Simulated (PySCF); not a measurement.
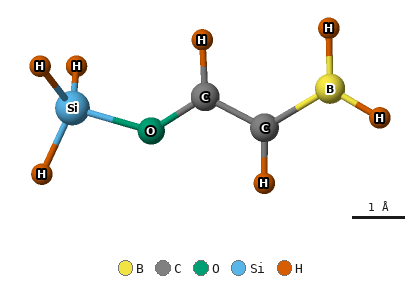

Fig. 1: The starting structure (ball-and-stick view, seen at a tilt). Bond lengths as drawn: B–C 1.55 Å, B–H 1.16 to 1.18 Å, C–C 1.35 Å, C–H 1.08 to 1.11 Å, C–O 1.29 Å, H–Si 1.43 to 1.48 Å and O–Si 1.67 Å.

# Run report: C₂H₇BOSi, geometry relaxation

The run: geometry relaxation of C₂H₇BOSi. Method and program: PBE0-D3(BJ)/def2-SVP geometry optimisation, gas phase (PySCF 2.14.0).

It belongs to a series of runs on one base structure; here: H on C replaced by BH2.

### Input
```
{"job": {"xc": "PBE0", "basis": "def2-SVP", "d3": "d3bj", "grid": 1, "shake": 0.01, "kind": "geom"}, "charge": 0, "multiplicity": 1}
B      2.712420     0.160990     0.419220
C      1.421330    -0.179070    -0.361330
C      0.172800     0.052020     0.106650
O     -0.880930    -0.258880    -0.563540
Si    -2.512100    -0.113250    -0.258970
H      2.597970     0.691320     1.467180
H      3.755300    -0.035780    -0.040890
H      1.486680    -0.633320    -1.343060
H      0.041290     0.521160     1.106000
H     -3.046530    -0.686830    -1.458910
H     -2.865690    -0.852510     0.972820
H     -2.842840     1.305870    -0.054210
```

The first line tells a small driver script what to run in PySCF; the rest is the geometry in Å.

Run on 1 CPU thread, shared host.

Launched with:
```bash
OMP_NUM_THREADS=1 python <driver script> task.json out
```

### What the program printed
```
step   0  E = -469.40702249  max force = 0.041585
step   1  E = -469.41413239  max force = 0.012865
step   2  E = -469.41470030  max force = 0.007147
step   3  E = -469.41490219  max force = 0.003302
step   4  E = -469.41488454  max force = 0.003119
step   5  E = -469.41493607  max force = 0.002137
step   6  E = -469.41496625  max force = 0.000748
step   7  E = -469.41497633  max force = 0.000563
step   8  E = -469.41497875  max force = 0.000241
optimisation converged
```

### Trajectory as extended XYZ (Å, eV, eV/Å), 9 frames, from step=0 to step=8
```
12
Properties=species:S:1:pos:R:3:forces:R:3 step=0 energy=-12773.21569
B     2.7124    0.1610    0.4192   -2.1384   0.0558  -0.4799
C     1.4213   -0.1791   -0.3613    1.0686   0.1689   0.5173
C     0.1728    0.0520    0.1066    1.9306   0.5696   1.3455
O    -0.8809   -0.2589   -0.5635   -1.1242  -0.4713  -1.0428
Si   -2.5121   -0.1133   -0.2590    0.1180   0.2024   0.6708
H     2.5980    0.6913    1.4672    0.0392   0.2977   0.8137
H     3.7553   -0.0358   -0.0409    1.2703  -0.3101  -0.4799
H     1.4867   -0.6333   -1.3431   -0.1109  -0.2268  -0.4403
H     0.0413    0.5212    1.1060   -0.0662  -0.1189  -0.2464
H    -3.0465   -0.6868   -1.4589   -0.7236  -0.3494  -0.7620
H    -2.8657   -0.8525    0.9728   -0.0957  -0.1945   0.1467
H    -2.8428    1.3059   -0.0542   -0.1678   0.3765  -0.0427
12
Properties=species:S:1:pos:R:3:forces:R:3 step=1 energy=-12773.40916
B     2.6589    0.3245    0.4852    0.3392  -0.1384  -0.0650
C     1.4967   -0.1810   -0.3470   -0.2619   0.0345  -0.1008
C     0.2280   -0.0014    0.0884   -0.6615  -0.1304  -0.4274
O    -0.8566   -0.3526   -0.6301    0.6309   0.0640   0.2380
Si   -2.5027   -0.1963   -0.2934    0.0515  -0.0136  -0.0509
H     2.4812    0.8639    1.5570   -0.0702  -0.0131  -0.0167
H     3.7957    0.1818    0.0752   -0.0956   0.0907   0.1121
H     1.6069   -0.6471   -1.3342    0.0275   0.0036   0.0661
H     0.0202    0.4586    1.0629    0.0326   0.0573   0.1038
H    -3.2016   -0.7549   -1.4810    0.0373   0.0147   0.0465
H    -2.8365   -0.9743    0.9325   -0.0192   0.0214   0.0457
H    -2.8402    1.2446   -0.1141   -0.0105   0.0093   0.0486
12
Properties=species:S:1:pos:R:3:forces:R:3 step=2 energy=-12773.42461
B     2.6401    0.3019    0.4905   -0.0706  -0.0120  -0.0709
C     1.4996   -0.1769   -0.3946    0.1191   0.0908  -0.0335
C     0.2319    0.0123    0.0364   -0.3675  -0.1641  -0.0750
O    -0.8474   -0.3548   -0.6615    0.2721   0.0366  -0.0190
Si   -2.4808   -0.1944   -0.2736   -0.0546   0.0182   0.0278
H     2.3487    0.8096    1.5523    0.1048   0.0191   0.0579
H     3.8015    0.2004    0.1598   -0.0495   0.0055   0.0544
H     1.6291   -0.6383   -1.3797   -0.0249  -0.0308   0.0206
H     0.0336    0.4764    1.0149    0.0509   0.0239   0.0011
H    -3.2161   -0.7673   -1.4281    0.0102  -0.0015   0.0052
H    -2.7767   -0.9512    0.9772    0.0060   0.0158   0.0095
H    -2.8136    1.2482   -0.0923    0.0039  -0.0016   0.0219
12
Properties=species:S:1:pos:R:3:forces:R:3 step=3 energy=-12773.43011
B     2.6320    0.3050    0.4980   -0.1054  -0.0239  -0.0533
C     1.4963   -0.1663   -0.4006    0.0805   0.0421   0.0135
C     0.2200    0.0068    0.0137   -0.0724   0.0301   0.1698
O    -0.8493   -0.3629   -0.6859    0.0986  -0.0463  -0.1518
Si   -2.4766   -0.1957   -0.2723   -0.0946   0.0247   0.0666
H     2.3674    0.8085    1.5701   -0.0015   0.0051   0.0024
H     3.7907    0.1945    0.1737    0.0359  -0.0102  -0.0044
H     1.6372   -0.6352   -1.3798    0.0130  -0.0186  -0.0209
H     0.0175    0.4762    0.9900    0.0225   0.0028  -0.0047
H    -3.2321   -0.7674   -1.4128   -0.0007  -0.0057  -0.0109
H    -2.7535   -0.9458    0.9875    0.0126   0.0051  -0.0068
H    -2.7996    1.2481   -0.0802    0.0114  -0.0054   0.0005
12
Properties=species:S:1:pos:R:3:forces:R:3 step=4 energy=-12773.42963
B     2.6261    0.3050    0.4931   -0.0002  -0.0156  -0.0004
C     1.4869   -0.1607   -0.3990    0.0819   0.0470   0.1426
C     0.2131    0.0117    0.0265    0.1593  -0.0064  -0.0823
O    -0.8406   -0.3618   -0.6913   -0.1604  -0.0261  -0.0351
Si   -2.4705   -0.1977   -0.2763   -0.0651   0.0132   0.0488
H     2.3773    0.8138    1.5671   -0.0281   0.0018  -0.0122
H     3.7832    0.1817    0.1672    0.0407  -0.0035  -0.0143
H     1.6218   -0.6375   -1.3758   -0.0118   0.0146  -0.0031
H     0.0110    0.4833    1.0020   -0.0197  -0.0197  -0.0274
H    -3.2253   -0.7672   -1.4184   -0.0032  -0.0014  -0.0060
H    -2.7417   -0.9501    0.9827    0.0030  -0.0038  -0.0040
H    -2.7912    1.2452   -0.0765    0.0036  -0.0003  -0.0067
12
Properties=species:S:1:pos:R:3:forces:R:3 step=5 energy=-12773.43103
B     2.6255    0.3058    0.4950   -0.0009  -0.0109   0.0082
C     1.4902   -0.1615   -0.4009    0.0336   0.0194   0.0873
C     0.2141    0.0084    0.0192    0.1099   0.0118  -0.0400
O    -0.8432   -0.3639   -0.6956   -0.0830  -0.0261  -0.0405
Si   -2.4716   -0.1968   -0.2742   -0.0508   0.0125   0.0457
H     2.3697    0.8139    1.5677   -0.0214   0.0027  -0.0103
H     3.7845    0.1849    0.1740    0.0301  -0.0034  -0.0128
H     1.6296   -0.6379   -1.3774   -0.0067   0.0129  -0.0063
H     0.0111    0.4797    0.9945   -0.0159  -0.0137  -0.0157
H    -3.2319   -0.7650   -1.4133   -0.0019  -0.0010  -0.0051
H    -2.7392   -0.9486    0.9859    0.0033  -0.0038  -0.0040
H    -2.7887    1.2468   -0.0734    0.0037  -0.0005  -0.0065
12
Properties=species:S:1:pos:R:3:forces:R:3 step=6 energy=-12773.43185
B     2.6235    0.3065    0.4976    0.0013  -0.0058   0.0124
C     1.4938   -0.1626   -0.4040    0.0004  -0.0093   0.0251
C     0.2153    0.0045    0.0098    0.0375   0.0252   0.0028
O    -0.8456   -0.3669   -0.7026   -0.0096  -0.0213  -0.0385
Si   -2.4720   -0.1955   -0.2711   -0.0258   0.0086   0.0336
H     2.3575    0.8137    1.5682   -0.0102   0.0037  -0.0066
H     3.7854    0.1888    0.1835    0.0120  -0.0027  -0.0082
H     1.6389   -0.6382   -1.3801   -0.0020   0.0115  -0.0067
H     0.0103    0.4752    0.9847   -0.0089  -0.0062  -0.0028
H    -3.2404   -0.7619   -1.4058   -0.0006  -0.0002  -0.0029
H    -2.7333   -0.9468    0.9906    0.0030  -0.0032  -0.0033
H    -2.7834    1.2490   -0.0691    0.0028  -0.0004  -0.0051
12
Properties=species:S:1:pos:R:3:forces:R:3 step=7 energy=-12773.43212
B     2.6205    0.3043    0.5009    0.0082   0.0120   0.0099
C     1.4949   -0.1615   -0.4072   -0.0163  -0.0134  -0.0095
C     0.2145    0.0056    0.0004    0.0180   0.0038   0.0250
O    -0.8461   -0.3673   -0.7127    0.0026  -0.0061  -0.0290
Si   -2.4702   -0.1951   -0.2679   -0.0043   0.0028   0.0122
H     2.3474    0.8138    1.5686   -0.0032  -0.0011  -0.0025
H     3.7846    0.1848    0.1935   -0.0014  -0.0053  -0.0023
H     1.6443   -0.6347   -1.3839   -0.0002   0.0060  -0.0022
H     0.0061    0.4741    0.9756   -0.0035   0.0024   0.0015
H    -3.2473   -0.7612   -1.3971   -0.0008   0.0010   0.0004
H    -2.7207   -0.9469    0.9954    0.0011  -0.0024  -0.0012
H    -2.7779    1.2498   -0.0642   -0.0002   0.0003  -0.0022
12
Properties=species:S:1:pos:R:3:forces:R:3 step=8 energy=-12773.43219
B     2.6181    0.3044    0.5021    0.0080   0.0022   0.0064
C     1.4952   -0.1617   -0.4093   -0.0102  -0.0077  -0.0085
C     0.2141    0.0047   -0.0037    0.0047   0.0059   0.0124
O    -0.8458   -0.3674   -0.7190   -0.0017  -0.0017  -0.0112
Si   -2.4684   -0.1945   -0.2661    0.0058  -0.0017   0.0002
H     2.3404    0.8150    1.5680    0.0009  -0.0005  -0.0008
H     3.7833    0.1822    0.1996   -0.0049  -0.0003  -0.0011
H     1.6467   -0.6334   -1.3865   -0.0003   0.0033   0.0003
H     0.0039    0.4728    0.9713   -0.0001   0.0002   0.0016
H    -3.2513   -0.7591   -1.3922   -0.0009   0.0011   0.0008
H    -2.7125   -0.9476    0.9976   -0.0002  -0.0010   0.0000
H    -2.7736    1.2505   -0.0603   -0.0011   0.0002  -0.0001
```

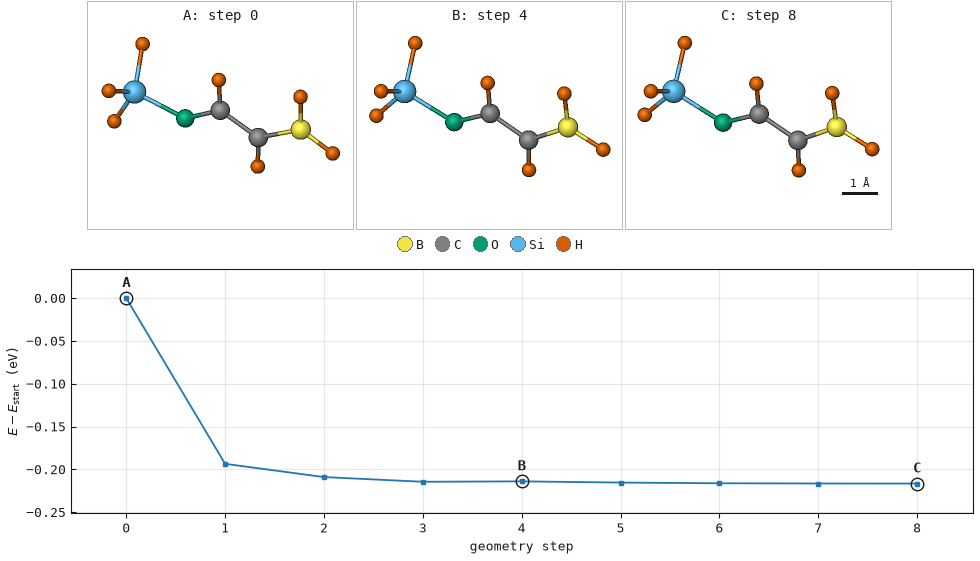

Fig. 2: Frames of the relaxation (ball-and-stick view, seen at a tilt) above the curves, on which the letters mark them (steps are counted from 0).

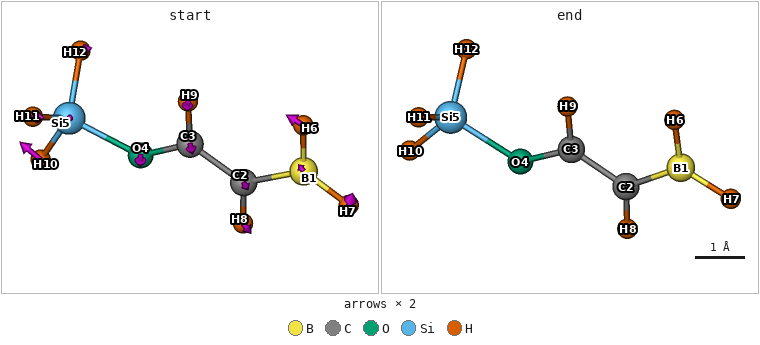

Fig. 3: Before (left) and after (right) the relaxation, at one scale (ball-and-stick view, seen at a tilt). The pink arrows give the displacements, magnified 2 times. The largest move after the best rigid fit is that of H10, 0.29 Å. Largest moves by element: H 0.29 Å, O 0.16 Å, C 0.13 Å, B 0.09 Å, Si 0.05 Å. Among the contacts that change: B1–H7 1.157 → 1.210 Å, Si5–H10 1.433 → 1.483 Å, C3–O4 1.287 → 1.332 Å, B1–H6 1.180 → 1.214 Å. Among the angles that change: C3–O4–Si5 133.3° → 126.2°, B1–C2–C3 123.9° → 118.8°, O4–Si5–H10 100.2° → 105.3°. After 8 geometry steps the energy has fallen by 0.216 eV. Largest force component: 2.1 eV/Å at the start, 0.012 eV/Å at the end. (Atoms are counted from 1 in the order of the input.)

### Key numbers

```csv
quantity,value
outcome,converged
total energy,−469.414979 hartree
dipole moment,3.28 D
point group,Cs
wall time,34 s
peak memory,0.43 GiB
```

Hardware: one thread of Arm Neoverse V1. The machine was shared with other jobs.
